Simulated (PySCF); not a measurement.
# C₆H₁₀Se: a tour of settings

Which settings matter for C₆H₁₀Se (`C=C(C=[Se])CCC`), and how do bad ones show?

Computed with PySCF 2.14.0, with density-fitted response routines of our own, on a single molecule in the gas phase. Atoms are numbered from 0 throughout.

## Step 1: The starting structure

17 atoms, charge 0, multiplicity 1; geometry from: GFN2-xTB.

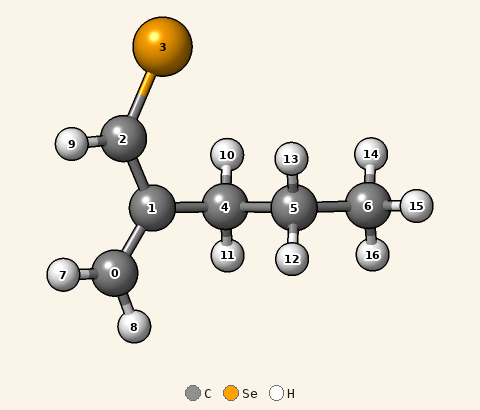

As it starts; carbon grey, selenium orange, hydrogen white, atoms numbered; sticks join atoms by distance.

## Step 2: NMR shieldings: PBE0/pcSseg-1

What the job is given:

```
{"job": {"kind": "nmr", "xc": "PBE0", "basis": "pcSseg-1"}, "charge": 0, "multiplicity": 1}
C     -1.739469    -1.601010    -0.208032
C     -1.316727    -0.333104    -0.071266
C     -2.168939     0.619966     0.575167
Se    -1.833571     2.335671     0.838395
C      0.039660     0.097867    -0.545251
C      1.049915     0.084883     0.606962
C      2.427456     0.534292     0.140836
H     -2.700574    -1.923245     0.156355
H     -1.132858    -2.348036    -0.691046
H     -3.121976     0.233398     0.926648
H     -0.022679     1.111186    -0.947778
H      0.386374    -0.568586    -1.336490
H      1.110433    -0.924419     1.021307
H      0.699630     0.751037     1.399442
H      2.380962     1.543419    -0.261673
H      3.130891     0.527708     0.969878
H      2.804473    -0.128998    -0.634977
```

Method: GIAO PBE0/pcSseg-1 NMR shielding, non-relativistic, gas phase.

Started as:

```console
$ OMP_NUM_THREADS=1 python probes_run.py task.json out
```

The driver reads the jobs from task.json and runs them one after another.

What it wrote:

```text
coarse grid: 63136 points
cycle   1  E = -2635.2654606055  dE = -2.855e-01  |g| = 7.181e-01  |ddm| = 3.841e+00
cycle   2  E = -2635.2619401296  dE =  3.520e-03  |g| = 4.950e-01  |ddm| = 8.617e-01
cycle   3  E = -2635.2978550919  dE = -3.591e-02  |g| = 2.247e-01  |ddm| = 6.694e-01
cycle   4  E = -2635.3098440864  dE = -1.199e-02  |g| = 9.484e-02  |ddm| = 3.276e-01
cycle   5  E = -2635.3120745927  dE = -2.231e-03  |g| = 2.068e-02  |ddm| = 1.348e-01
cycle   6  E = -2635.3122230817  dE = -1.485e-04  |g| = 2.813e-03  |ddm| = 3.179e-02
cycle   7  E = -2635.3122247262  dE = -1.644e-06  |g| = 1.387e-03  |ddm| = 3.757e-03
final grid: 134048 points
cycle   8  E = -2635.3122334952  dE =  9.762e-07  |g| = 2.345e-03  |ddm| = 4.329e-03
cycle   9  E = -2635.3122291100  dE =  4.385e-06  |g| = 4.525e-03  |ddm| = 7.165e-03
cycle  10  E = -2635.3122349741  dE = -5.864e-06  |g| = 5.596e-04  |ddm| = 5.188e-03
cycle  11  E = -2635.3122350559  dE = -8.182e-08  |g| = 1.032e-04  |ddm| = 6.995e-04
cycle  12  E = -2635.3122350590  dE = -3.019e-09  |g| = 1.482e-05  |ddm| = 1.061e-04
cycle  13  E = -2635.3122350590  dE = -7.367e-11  |g| = 3.054e-06  |ddm| = 2.398e-05
converged SCF energy = -2635.3122350590

GIAO shielding tensors (ppm)
atom      isotropic    diamagn.    paramagn.     s11        s22        s33       span
  0 C       46.382     252.896    -206.514    -53.256     47.844    144.558    197.815
  1 C       23.415     259.351    -235.936    -92.188      4.119    158.314    250.503
  2 C      -86.176     252.212    -338.388   -269.596   -122.815    133.884    403.480
  3 Se    -954.220    3000.264   -3954.484  -4871.576   -143.578   2152.494   7024.070
  4 C      147.628     248.174    -100.545    129.822    146.391    166.672     36.850
  5 C      157.919     248.313     -90.395    140.655    160.663    172.438     31.783
  6 C      170.033     245.710     -75.676    159.477    162.842    187.780     28.302
  7 H       26.074      30.317      -4.244     23.166     24.849     30.206      7.039
  8 H       24.771      31.851      -7.080     20.391     24.075     29.847      9.455
  9 H       19.547      29.866     -10.320     12.462     18.986     27.192     14.731
 10 H       28.299      31.486      -3.187     24.741     28.226     31.930      7.189
 11 H       29.770      33.266      -3.495     25.536     29.322     34.453      8.917
 12 H       30.666      32.497      -1.831     25.609     30.704     35.686     10.077
 13 H       29.654      31.820      -2.166     24.667     30.743     33.551      8.884
 14 H       30.722      29.182       1.540     26.142     29.535     36.488     10.347
 15 H       30.532      27.899       2.633     26.141     27.385     38.069     11.928
 16 H       30.807      29.433       1.374     26.515     29.110     36.797     10.282
```

Wall time 34 s (1 thread of Arm Neoverse V2, shared host); peak memory 0.89 GiB.

Shifts follow as δ = σ(reference) − σ, with reference shieldings (ppm) from runs at the same level and on the same kind of geometry: 1H TMS 31.72, 13C TMS 186.9, 77Se Me2Se 1758. The references are single molecules in the gas phase. Atoms listed in one row are averaged.

| atoms | environment | σ (ppm) | δ (ppm) |
| --- | --- | --- | --- |
| C2 | carbon double-bonded to a heavier main-group atom | -86.2 | 273.1 |
| C1 | fully substituted alkene carbon | 23.4 | 163.5 |
| C0 | terminal =CH2 carbon | 46.4 | 140.5 |
| C4 | allylic sp3 CH2 | 147.6 | 39.3 |
| C5 | sp3 CH2 | 157.9 | 29.0 |
| C6 | methyl carbon | 170.0 | 16.9 |
| H9 | hydrogen on a carbon double-bonded to a heavier main-group atom | 19.55 | 12.17 |
| H8 | hydrogen on a terminal =CH2 carbon | 24.77 | 6.95 |
| H7 | hydrogen on a terminal =CH2 carbon | 26.07 | 5.64 |
| H10, H11 | hydrogen on an allylic sp3 CH2 | 29.03 | 2.68 |
| H12, H13 | hydrogen on an sp3 CH2 | 30.16 | 1.56 |
| H14, H15, H16 | hydrogen on a methyl carbon | 30.69 | 1.03 |
| Se3 | selenium bonded to C | -954 | 2713 |

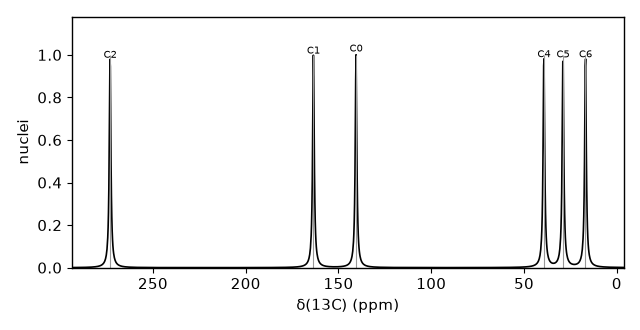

13C lines at the computed shifts, without couplings. Lines are broadened to a width of 1 ppm (Lorentzian).

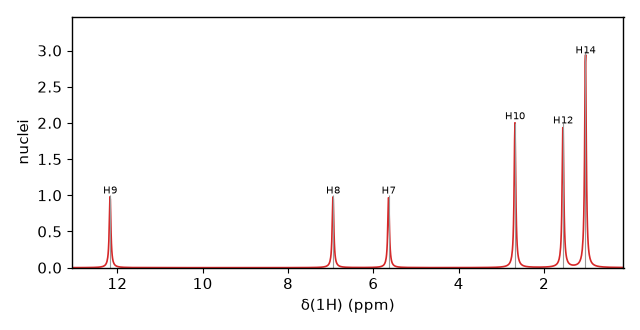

1H lines at the computed shifts, without couplings. Lines are broadened to a width of 0.04 ppm (Lorentzian).

The run also stored atomic charges by several schemes (e):

| atoms | Mulliken | IAO | Hirshfeld | ESP fit |
| --- | --- | --- | --- | --- |
| C0 | -0.01 | -0.27 | -0.06 | -0.60 |
| C1 | -0.35 | 0.02 | 0.01 | 0.45 |
| C2 | -0.15 | -0.24 | -0.03 | -0.35 |
| Se3 | -0.06 | -0.03 | -0.06 | -0.10 |
| C4 | -0.10 | -0.27 | -0.08 | -0.28 |
| C5 | -0.27 | -0.24 | -0.07 | 0.19 |
| C6 | -0.26 | -0.42 | -0.12 | -0.39 |

Hirshfeld charges:

C0 -0.06; C1 0.01; C2 -0.03; Se3 -0.06; C4 -0.08; C5 -0.07; C6 -0.12; H7 0.05; H8 0.06; H9 0.05; H10 0.03; H11 0.04; H12 0.03; H13 0.02; H14 0.04; H15 0.04; H16 0.04

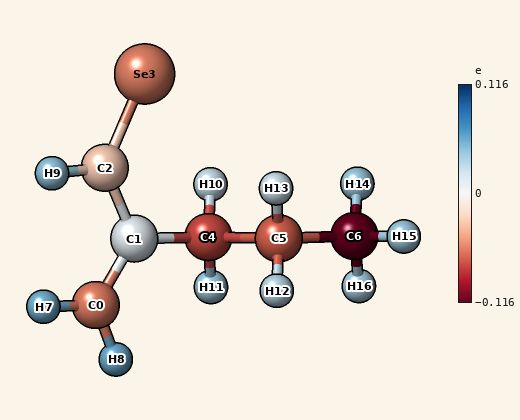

Hirshfeld charges, as colours on the atoms.

Mayer bond orders: C0–C1 1.81, C1–C2 1.09, C2–Se3 1.75, C1–C4 1.05, C4–C5 1.01, C5–C6 1.07.

Orbitals, density, ELF and potential are computed afterwards from the orbital file.

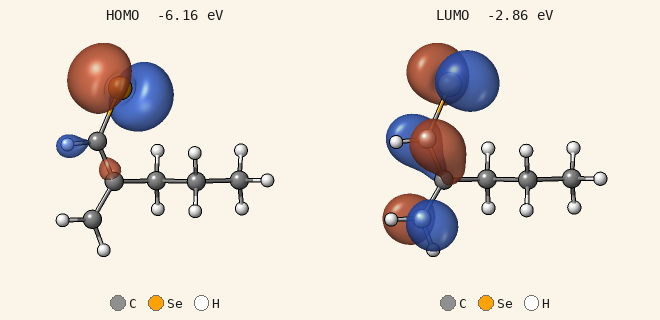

Frontier orbitals at PBE0/pcSseg-1; each surface holds 70 % of the orbital's density, blue and red mark the sign.

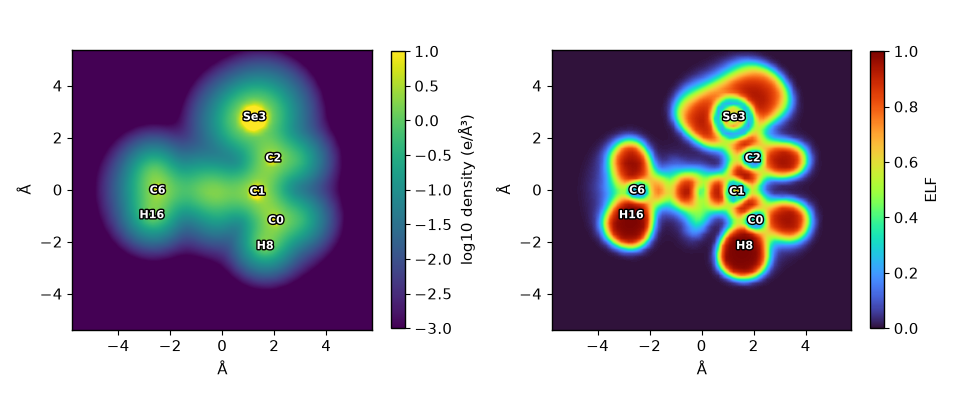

Density (left) and ELF (right) in a plane through or near 7 of the atoms.

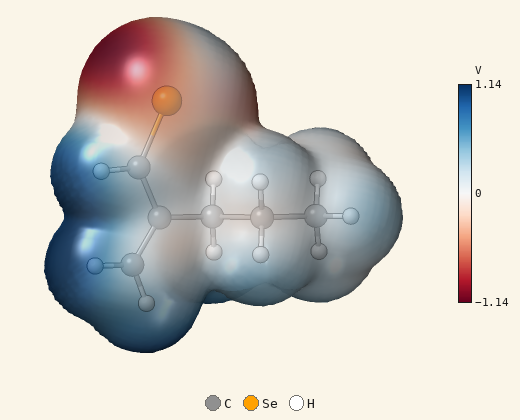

Electrostatic potential on the surface of density 0.002 e/bohr³; red is low, blue high. It runs from -0.99 V near Se3 to 1.14 V near H7.

## Step 3: TDDFT and polarisability: PBE0/def2-SVPD

Same as in step 2 but for these lines:

```diff
@@ -1,2 +1,2 @@
-{"job": {"kind": "nmr", "xc": "PBE0", "basis": "pcSseg-1"}, "charge": 0, "multiplicity": 1}
+{"job": {"kind": "uv", "xc": "PBE0", "basis": "def2-SVPD", "nstates": 6, "ntriplets": 2}, "charge": 0, "multiplicity": 1}
 C     -1.739469    -1.601010    -0.208032
```

Method: TDDFT PBE0/def2-SVPD, vertical, gas phase, core orbitals frozen in the response.

What it wrote:

```text
coarse grid: 63136 points
cycle   1  E = -2635.1106729172  dE = -2.246e-01  |g| = 3.602e-01  |ddm| = 7.032e+00
cycle   2  E = -2635.0880804270  dE =  2.259e-02  |g| = 4.562e-01  |ddm| = 1.808e+00
cycle   3  E = -2635.1438407251  dE = -5.576e-02  |g| = 1.589e-01  |ddm| = 1.045e+00
cycle   4  E = -2635.1501517810  dE = -6.311e-03  |g| = 4.707e-02  |ddm| = 3.590e-01
cycle   5  E = -2635.1508539830  dE = -7.022e-04  |g| = 1.166e-02  |ddm| = 1.291e-01
cycle   6  E = -2635.1508980567  dE = -4.407e-05  |g| = 4.010e-03  |ddm| = 3.237e-02
cycle   7  E = -2635.1509017416  dE = -3.685e-06  |g| = 1.144e-03  |ddm| = 7.300e-03
final grid: 134048 points
cycle   8  E = -2635.1509036962  dE =  8.867e-07  |g| = 2.170e-03  |ddm| = 1.810e-02
cycle   9  E = -2635.1508994120  dE =  4.284e-06  |g| = 4.332e-03  |ddm| = 1.116e-02
cycle  10  E = -2635.1509051152  dE = -5.703e-06  |g| = 2.897e-04  |ddm| = 7.423e-03
cycle  11  E = -2635.1509051382  dE = -2.301e-08  |g| = 6.586e-05  |ddm| = 6.294e-04
cycle  12  E = -2635.1509051395  dE = -1.286e-09  |g| = 1.113e-05  |ddm| = 1.371e-04
cycle  13  E = -2635.1509051395  dE = -3.865e-11  |g| = 3.510e-06  |ddm| = 3.698e-05
converged SCF energy = -2635.1509051395

Static polarisability (au): isotropic 108.285, principal 74.994 104.438 145.424

Singlet excitations
state   eV       nm        f      main configurations
  1   1.7618    703.7   0.00005   H->L 0.99
  2   4.2578    291.2   0.37836   H-1->L 0.95
  3   5.2646    235.5   0.00090   H-2->L 0.87
  4   5.3916    230.0   0.01311   H-3->L 0.51, H-4->L 0.28, H-5->L 0.09
  5   5.5870    221.9   0.00294   H->L+1 0.47, H->L+2 0.30, H-3->L 0.12
  6   5.6478    219.5   0.02978   H-3->L 0.33, H-4->L 0.30, H->L+2 0.09

Triplet excitations (Tamm-Dancoff, eV): 1.3255 1.9610
```

Run time: 44 s. Hardware: 1 thread of Arm Neoverse V2, shared host; peak memory 1 GiB.

The orbitals next to the gap, with their largest atomic shares:

| orbital | eV | atoms |
| --- | --- | --- |
| HOMO−3 | -9.43 | C5 24 %, C6 14 %, C4 14 % |
| HOMO−2 | -9.05 | C2 17 %, C5 15 %, C4 14 % |
| HOMO−1 | -7.27 | Se3 37 %, C0 22 %, C2 16 % |
| HOMO | -6.18 | Se3 76 %, C2 13 % |
| LUMO | -2.92 | Se3 37 %, C2 27 %, C0 20 % |
| LUMO+1 | 0.56 | C0 17 %, Se3 16 %, C1 13 % |
| LUMO+2 | 0.65 | Se3 29 %, C1 17 %, C0 16 % |

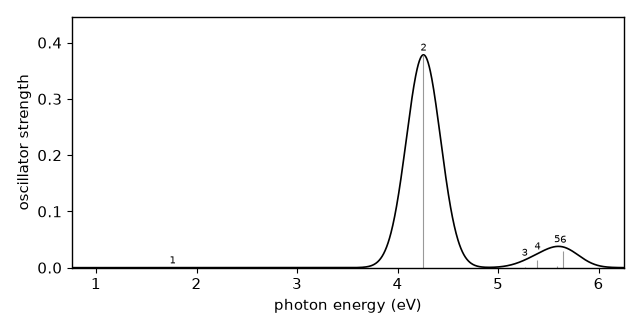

Absorption spectrum from the 6 singlet states computed; above the last one it falls off for lack of states. Lines are broadened to a width of 0.40 eV (Gaussian).

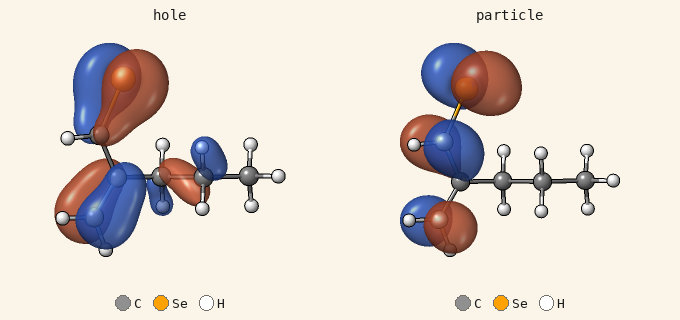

Leading natural transition orbitals of singlet state 2: the electron leaves the hole (left) for the particle orbital (right).

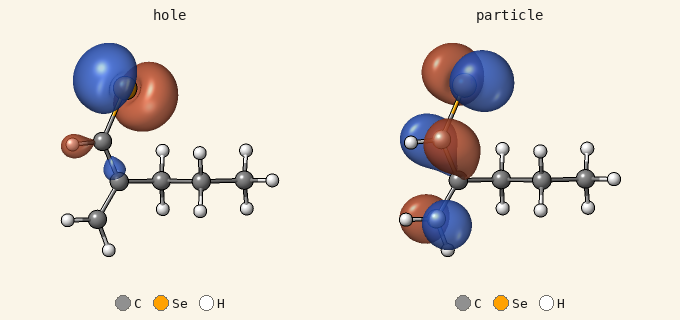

Leading natural transition orbitals of singlet state 1: the electron leaves the hole (left) for the particle orbital (right).

Further results of this job:

| property | computed |
| --- | --- |
| dipole moment (D) | 2.74 |
| polarisability (Å³) | 16.05 |
| HOMO–LUMO gap (eV) | 3.26 |
| −ε(HOMO) (eV) | 6.18 |

## Step 4: Shielding tensors: BP86/pcSseg-1

Same as in step 3 but for these lines:

```diff
@@ -1,2 +1,2 @@
-{"job": {"kind": "uv", "xc": "PBE0", "basis": "def2-SVPD", "nstates": 6, "ntriplets": 2}, "charge": 0, "multiplicity": 1}
+{"job": {"kind": "nmr", "xc": "BP86", "basis": "pcSseg-1", "pop": true, "scf": {"level_shift": 0.9, "max_cycle": 3}}, "charge": 0, "multiplicity": 1}
 C     -1.739469    -1.601010    -0.208032
```

Level: GIAO BP86/pcSseg-1 NMR shielding, non-relativistic, gas phase.

What it wrote:

```text
final grid: 134048 points
cycle   1  E = -2635.9402174215  dE = -3.308e-01  |g| = 9.364e-01  |ddm| = 3.655e+00
cycle   2  E = -2636.1362730111  dE = -1.961e-01  |g| = 2.813e-01  |ddm| = 9.102e-01
cycle   3  E = -2636.1581411188  dE = -2.187e-02  |g| = 1.299e-01  |ddm| = 3.765e-01
SCF not converged, last energy = -2636.1581411188
```

Run time: 8.2 s. Hardware: 1 thread of Arm Neoverse V2, shared host; peak memory 0.74 GiB.

Why it failed: The cap of 3 cycles ended the SCF at a gradient of 1.3e-01. Cure: raise the cap. Numbers printed on the way are no properties of the molecule.

(Part 1 of 2 ends here.)
